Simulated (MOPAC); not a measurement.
Geometry relaxation, with input and output: GeHCl2OF (part 1 of 3)

System: GeHCl2OF, SMILES [OH][Ge]([F])([Cl])[Cl].
Method: PM6-DH2X, closed shell, dispersion DH2X (MOPAC 23.2.5).

The atoms were displaced at random from an optimised geometry.

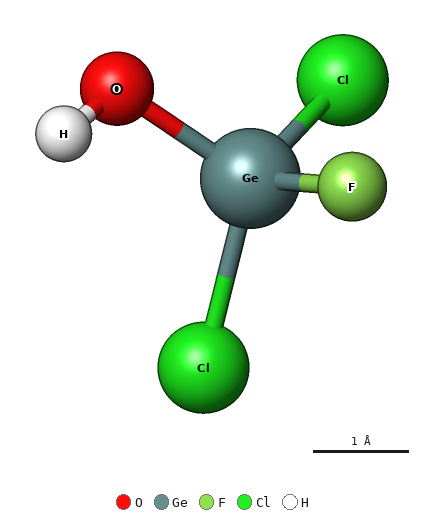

*The starting structure (ball-and-stick view, seen at a tilt). Sticks mark near contacts.*

Bond lengths as drawn: Cl–Ge 2.10 to 2.11 Å, F–Ge 1.71 Å, Ge–O 1.75 Å and H–O 0.97 Å.

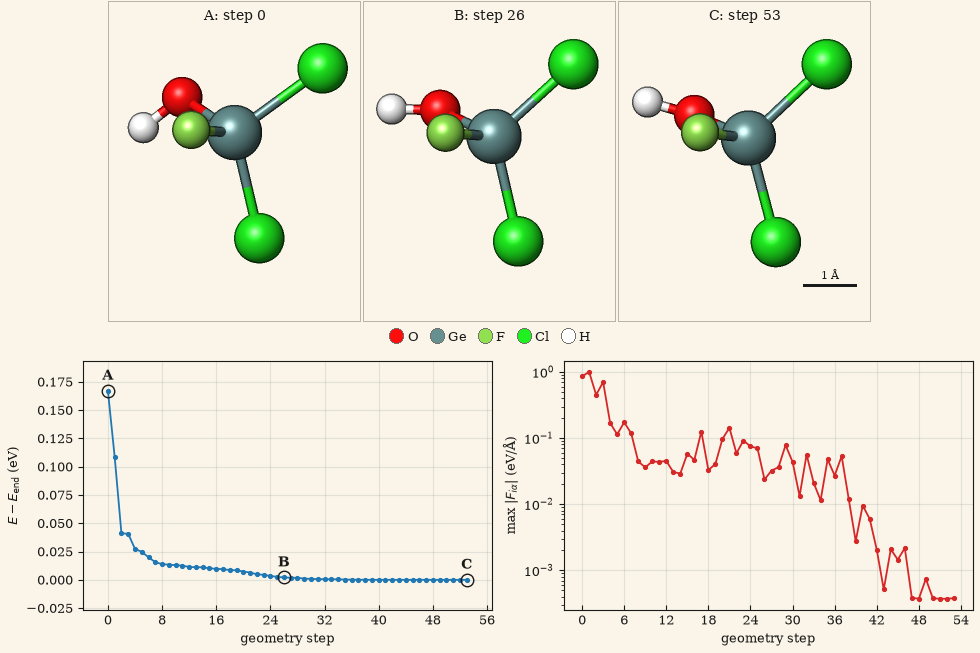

*Frames of the relaxation (ball-and-stick view, seen at a tilt) above the curves, on which the letters mark them (steps are counted from 0).*

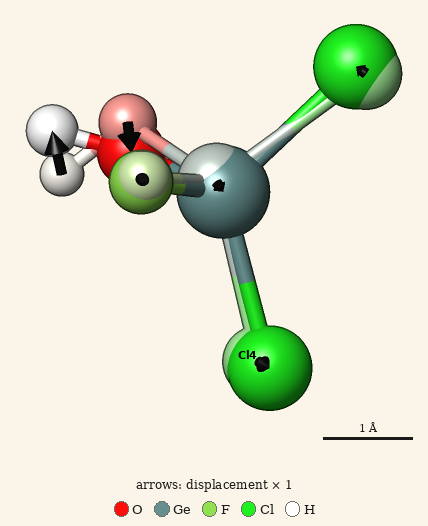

*Start (faint) and end (solid) with the displacements as black arrows, at true length (ball-and-stick view, seen at a tilt). The two geometries are laid on each other by the best rigid fit.*

The energy falls by 0.167 eV in 53 geometry steps. The largest force component goes from 0.85 to 0.00038 eV/Å. The largest move after the best rigid fit is that of H6, 0.52 Å. Largest moves by element: H 0.52 Å, O 0.36 Å, Cl 0.19 Å, Ge 0.14 Å, F 0.13 Å. Distances before and after: Ge2–Cl4 2.114 → 2.075 Å, O1–H6 0.970 → 0.933 Å, O1–Ge2 1.747 → 1.721 Å, Ge2–Cl5 2.101 → 2.075 Å. Among the angles that change: Ge2–O1–H6 111.2° → 131.5°, Cl4–Ge2–Cl5 113.3° → 118.9°, O1–Ge2–F3 109.7° → 106.3°. (Atoms are counted from 1 in the order of the input.)

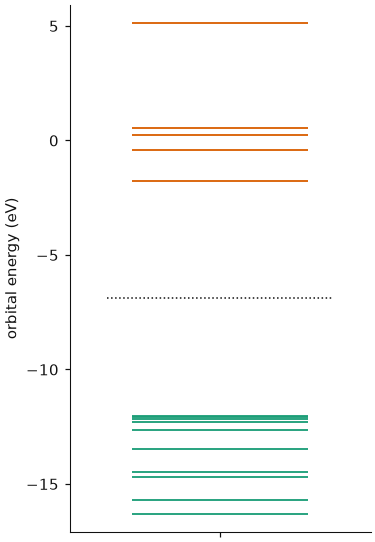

*Orbital energies near the frontier; the dotted line parts filled from empty levels, and levels within 0.02 eV of each other stand side by side.*

Highest filled −12.03 eV, lowest empty −1.76 eV, 10.27 eV apart.

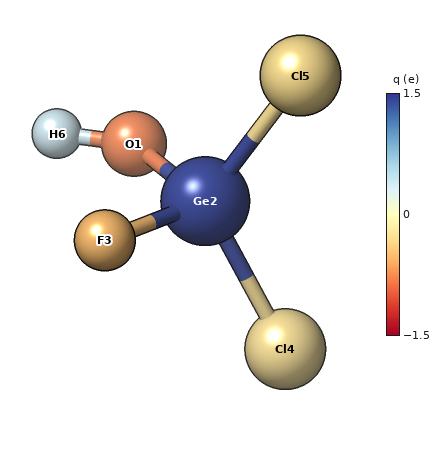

*Mulliken charges, as the colour of each atom (ball-and-stick view, seen at a tilt; atoms are numbered from 1 in the order of the input).*

By element: O −0.80, Ge +1.43, F −0.48, Cl −0.27 and H +0.40 e.

The input and output of the run follow.

**Input file (job.mop)**
```
PM6-DH2X GRADIENTS GNORM=0.01 MULLIK DISP EF CYCLES=300 THREADS=1 AUX(PRECISION=6)
Cl2FGeHO optimise

O -0.615237 1 0.506495 1 1.194929 1
Ge 0.194320 1 0.023582 1 -0.276350 1
F 1.714447 1 -0.667154 1 0.101075 1
Cl -0.886151 1 -1.444178 1 -1.347058 1
Cl 0.534374 1 1.776114 1 -1.383853 1
H -0.906797 1 -0.265319 1 1.704098 1
```

Command:
```bash
mopac job.mop
```

**The program's output**
```
MOPAC v23.2.5
PM6-DH2X CALCULATION RESULTS

 *  PM6-DH2X   - CORRECT DISPERSION, HALOGEN AND HYDROGEN BOND TERMS USING PM6-DH2X
 *  EF         - USE EF ROUTINE FOR MINIMUM SEARCH
 *  THREADS=1  - MULTI-THREADING NOT USED
 *  CYCLES=    - DO A MAXIMUM OF 300 STEPS
 *  GNORM      - EXIT WHEN GRADIENT NORM DROPS BELOW 0.010
 *  AUX        - OUTPUT AUXILIARY INFORMATION
 *  GRADIENTS  - ALL GRADIENTS TO BE PRINTED
 *  DISP       - PRINT DISPERSION AND HYDROGEN BOND ENERGIES
 *  MULLIK     - THE MULLIKEN ANALYSIS TO BE PERFORMED
PM6-DH2X GRADIENTS GNORM=0.01 MULLIK DISP EF CYCLES=300 THREADS=1 AUX(PRECISION=6)
 Cl2FGeHO optimise

   ATOM   CHEMICAL          X               Y               Z
  NUMBER   SYMBOL      (ANGSTROMS)     (ANGSTROMS)     (ANGSTROMS)

     1       O         -0.61523700  *   0.50649500  *   1.19492900  *
     2      Ge          0.19432000  *   0.02358200  *  -0.27635000  *
     3       F          1.71444700  *  -0.66715400  *   0.10107500  *
     4      Cl         -0.88615100  *  -1.44417800  *  -1.34705800  *
     5      Cl          0.53437400  *   1.77611400  *  -1.38385300  *
     6       H         -0.90679700  *  -0.26531900  *   1.70409800  *

          CARTESIAN COORDINATES

    NO.       ATOM           X           Y           Z

     1         O         -0.6152      0.5065      1.1949
     2        Ge          0.1943      0.0236     -0.2764
     3         F          1.7144     -0.6672      0.1011
     4        Cl         -0.8862     -1.4442     -1.3471
     5        Cl          0.5344      1.7761     -1.3839
     6         H         -0.9068     -0.2653      1.7041

           Empirical Formula: H O Ge F Cl2  =     6 atoms

      MOLECULAR POINT GROUP   :   C1

      RHF CALCULATION, NO. OF DOUBLY OCCUPIED LEVELS = 16

          Geometry optimization using EF

          *********************************************
          *                                           *
          *                 WARNING                   *
          *                                           *
          *********************************************

          Dispersion parameters missing for Germanium

          *********************************************
          *                                           *
          *              END OF WARNING               *
          *                                           *
          *********************************************

          DIAGONAL MATRIX USED AS START HESSIAN

 CYCLE:     1 TIME:   0.004 TIME LEFT:  2.00D  GRAD.:    39.713 HEAT: -187.6369
 CYCLE:     2 TIME:   0.004 TIME LEFT:  2.00D  GRAD.:    48.336 HEAT: -188.9830
 CYCLE:     3 TIME:   0.004 TIME LEFT:  2.00D  GRAD.:    17.771 HEAT: -190.5435
 CYCLE:     4 TIME:   0.004 TIME LEFT:  2.00D  GRAD.:    24.371 HEAT: -190.5508
 CYCLE:     5 TIME:   0.004 TIME LEFT:  2.00D  GRAD.:     6.477 HEAT: -190.8598
 CYCLE:     6 TIME:   0.004 TIME LEFT:  2.00D  GRAD.:     5.536 HEAT: -190.9193
 CYCLE:     7 TIME:   0.000 TIME LEFT:  2.00D  GRAD.:     7.179 HEAT: -191.0295
 CYCLE:     8 TIME:   0.004 TIME LEFT:  2.00D  GRAD.:     5.299 HEAT: -191.1302
 CYCLE:     9 TIME:   0.004 TIME LEFT:  2.00D  GRAD.:     2.390 HEAT: -191.1713
 CYCLE:    10 TIME:   0.000 TIME LEFT:  2.00D  GRAD.:     1.790 HEAT: -191.1804
 CYCLE:    11 TIME:   0.004 TIME LEFT:  2.00D  GRAD.:     1.898 HEAT: -191.1917
 CYCLE:    12 TIME:   0.004 TIME LEFT:  2.00D  GRAD.:     1.878 HEAT: -191.1997
 CYCLE:    13 TIME:   0.004 TIME LEFT:  2.00D  GRAD.:     2.118 HEAT: -191.2288
 CYCLE:    14 TIME:   0.000 TIME LEFT:  2.00D  GRAD.:     1.320 HEAT: -191.2328
 CYCLE:    15 TIME:   0.004 TIME LEFT:  2.00D  GRAD.:     1.314 HEAT: -191.2357
 CYCLE:    16 TIME:   0.004 TIME LEFT:  2.00D  GRAD.:     2.718 HEAT: -191.2544
 CYCLE:    17 TIME:   0.000 TIME LEFT:  2.00D  GRAD.:     2.331 HEAT: -191.2658
 CYCLE:    18 TIME:   0.004 TIME LEFT:  2.00D  GRAD.:     5.372 HEAT: -191.2732
 CYCLE:    19 TIME:   0.004 TIME LEFT:  2.00D  GRAD.:     1.819 HEAT: -191.2905
 CYCLE:    20 TIME:   0.000 TIME LEFT:  2.00D  GRAD.:     1.786 HEAT: -191.2965
 CYCLE:    21 TIME:   0.004 TIME LEFT:  2.00D  GRAD.:     4.002 HEAT: -191.3217
 CYCLE:    22 TIME:   0.004 TIME LEFT:  2.00D  GRAD.:     5.253 HEAT: -191.3408
 CYCLE:    23 TIME:   0.000 TIME LEFT:  2.00D  GRAD.:     2.813 HEAT: -191.3768
 CYCLE:    24 TIME:   0.004 TIME LEFT:  2.00D  GRAD.:     3.502 HEAT: -191.3888
 CYCLE:    25 TIME:   0.004 TIME LEFT:  2.00D  GRAD.:     2.661 HEAT: -191.4104
 CYCLE:    26 TIME:   0.004 TIME LEFT:  2.00D  GRAD.:     3.208 HEAT: -191.4297
 CYCLE:    27 TIME:   0.000 TIME LEFT:  2.00D  GRAD.:     1.327 HEAT: -191.4424
 CYCLE:    28 TIME:   0.004 TIME LEFT:  2.00D  GRAD.:     1.346 HEAT: -191.4469
 CYCLE:    29 TIME:   0.004 TIME LEFT:  2.00D  GRAD.:     1.432 HEAT: -191.4507
 CYCLE:    30 TIME:   0.004 TIME LEFT:  2.00D  GRAD.:     3.125 HEAT: -191.4644
 CYCLE:    31 TIME:   0.000 TIME LEFT:  2.00D  GRAD.:     1.323 HEAT: -191.4708
 CYCLE:    32 TIME:   0.004 TIME LEFT:  2.00D  GRAD.:     0.553 HEAT: -191.4755
 CYCLE:    33 TIME:   0.004 TIME LEFT:  2.00D  GRAD.:     2.009 HEAT: -191.4771
 CYCLE:    34 TIME:   0.000 TIME LEFT:  2.00D  GRAD.:     0.794 HEAT: -191.4787
 CYCLE:    35 TIME:   0.004 TIME LEFT:  2.00D  GRAD.:     0.521 HEAT: -191.4800
 CYCLE:    36 TIME:   0.008 TIME LEFT:  2.00D  GRAD.:     1.447 HEAT: -191.4841
 CYCLE:    37 TIME:   0.000 TIME LEFT:  2.00D  GRAD.:     0.817 HEAT: -191.4872
 CYCLE:    38 TIME:   0.004 TIME LEFT:  2.00D  GRAD.:     1.776 HEAT: -191.4881
 CYCLE:    39 TIME:   0.004 TIME LEFT:  2.00D  GRAD.:     0.414 HEAT: -191.4894
 CYCLE:    40 TIME:   0.000 TIME LEFT:  2.00D  GRAD.:     0.119 HEAT: -191.4898
 CYCLE:    41 TIME:   0.004 TIME LEFT:  2.00D  GRAD.:     0.319 HEAT: -191.4900
 CYCLE:    42 TIME:   0.004 TIME LEFT:  2.00D  GRAD.:     0.201 HEAT: -191.4900
 CYCLE:    43 TIME:   0.004 TIME LEFT:  2.00D  GRAD.:     0.069 HEAT: -191.4901
 CYCLE:    44 TIME:   0.000 TIME LEFT:  2.00D  GRAD.:     0.017 HEAT: -191.4901
 CYCLE:    45 TIME:   0.004 TIME LEFT:  2.00D  GRAD.:     0.070 HEAT: -191.4901
 CYCLE:    46 TIME:   0.004 TIME LEFT:  2.00D  GRAD.:     0.047 HEAT: -191.4901
 CYCLE:    47 TIME:   0.000 TIME LEFT:  2.00D  GRAD.:     0.075 HEAT: -191.4901
 CYCLE:    48 TIME:   0.004 TIME LEFT:  2.00D  GRAD.:     0.018 HEAT: -191.4901
 CYCLE:    49 TIME:   0.004 TIME LEFT:  2.00D  GRAD.:     0.014 HEAT: -191.4901
 CYCLE:    50 TIME:   0.000 TIME LEFT:  2.00D  GRAD.:     0.026 HEAT: -191.4901
 CYCLE:    51 TIME:   0.004 TIME LEFT:  2.00D  GRAD.:     0.014 HEAT: -191.4901
 CYCLE:    52 TIME:   0.004 TIME LEFT:  2.00D  GRAD.:     0.013 HEAT: -191.4901
 CYCLE:    53 TIME:   0.000 TIME LEFT:  2.00D  GRAD.:     0.013 HEAT: -191.4901
 CYCLE:    54 TIME:   0.004 TIME LEFT:  2.00D  GRAD.:     0.014 HEAT: -191.4901

 HEAT OF FORMATION IS ESSENTIALLY STATIONARY

 -------------------------------------------------------------------------------
 PM6-DH2X GRADIENTS GNORM=0.01 MULLIK DISP EF CYCLES=300 THREADS=1 AUX(PRECISION=6)
 Cl2FGeHO optimise

     GEOMETRY OPTIMISED USING EIGENVECTOR FOLLOWING (EF).
     SCF FIELD WAS ACHIEVED

                              PM6-DH2X CALCULATION

          FINAL HEAT OF FORMATION =       -191.49008 KCAL/MOL =    -801.19450 KJ/MOL

          TOTAL ENERGY            =     -31578.62777 KCAL/MOL = ELECTRONIC ENERGY + CORE-CORE REPULSION
          ENERGY OF ATOMS         =      31387.24298 KCAL/MOL
                              SUM =       -191.38479 KCAL/MOL
          DISPERSION ENERGY       =         -0.10529 KCAL/MOL
                              SUM =       -191.49008 KCAL/MOL = FINAL HEAT OF FORMATION

          TOTAL ENERGY            =      -1369.37891 EV
          ELECTRONIC ENERGY       =      -3367.55450 EV
          CORE-CORE REPULSION     =       1998.17560 EV
          COSMO AREA              =        127.83 SQUARE ANGSTROMS
          COSMO VOLUME            =        117.63 CUBIC ANGSTROMS

          GRADIENT NORM           =          0.01352          =       0.00552 PER ATOM
          IONIZATION POTENTIAL    =         12.032038 EV
          HOMO LUMO ENERGIES (EV) =        -12.032 -1.765
          NO. OF FILLED LEVELS    =         16
          MOLECULAR WEIGHT        =        179.5017         POINT GROUP:  Cs

          MOLECULAR DIMENSIONS (Angstroms)

            Atom       Atom       Distance
            H     6   Cl     5     3.82046
           Cl     4    H     6     3.15613
            O     1    F     3     2.43931

          SCF CALCULATIONS        =         57

          WALL-CLOCK TIME         =      0.164 SECONDS
          COMPUTATION TIME        =      0.161 SECONDS

       FINAL  POINT  AND  DERIVATIVES

   PARAMETER     ATOM    TYPE            VALUE        GRADIENT
      1          1  O    CARTESIAN X    -0.679613     -0.005365  KCAL/ANGSTROM
      2          1  O    CARTESIAN Y     0.374998     -0.001737  KCAL/ANGSTROM
      3          1  O    CARTESIAN Z     1.130395     -0.001562  KCAL/ANGSTROM
      4          2 Ge    CARTESIAN X     0.153781      0.000653  KCAL/ANGSTROM
      5          2 Ge    CARTESIAN Y     0.020675      0.000229  KCAL/ANGSTROM
      6          2 Ge    CARTESIAN Z    -0.333260      0.000788  KCAL/ANGSTROM
      7          3  F    CARTESIAN X     1.650293     -0.000313  KCAL/ANGSTROM
      8          3  F    CARTESIAN Y    -0.644604      0.003333  KCAL/ANGSTROM
      9          3  F    CARTESIAN Z     0.118640      0.003696  KCAL/ANGSTROM
     10          4 Cl    CARTESIAN X    -0.862060      0.008736  KCAL/ANGSTROM
     11          4 Cl    CARTESIAN Y    -1.474527     -0.002675  KCAL/ANGSTROM
     12          4 Cl    CARTESIAN Z    -1.351802     -0.004381  KCAL/ANGSTROM
     13          5 Cl    CARTESIAN X     0.579611     -0.002410  KCAL/ANGSTROM
     14          5 Cl    CARTESIAN Y     1.794758      0.001930  KCAL/ANGSTROM
     15          5 Cl    CARTESIAN Z    -1.321059      0.002519  KCAL/ANGSTROM
     16          6  H    CARTESIAN X    -0.438910     -0.001308  KCAL/ANGSTROM
     17          6  H    CARTESIAN Y     0.254783     -0.001078  KCAL/ANGSTROM
     18          6  H    CARTESIAN Z     2.023640     -0.001068  KCAL/ANGSTROM

   ATOM   CHEMICAL          X               Y               Z
  NUMBER   SYMBOL      (ANGSTROMS)     (ANGSTROMS)     (ANGSTROMS)

     1       O         -0.67961287  *   0.37499768  *   1.13039457  *
     2      Ge          0.15378065  *   0.02067513  *  -0.33326030  *
     3       F          1.65029260  *  -0.64460397  *   0.11864017  *
     4      Cl         -0.86206033  *  -1.47452734  *  -1.35180224  *
     5      Cl          0.57961081  *   1.79475817  *  -1.32105872  *
     6       H         -0.43891036  *   0.25478279  *   2.02364006  *

                             CARTESIAN COORDINATES
```
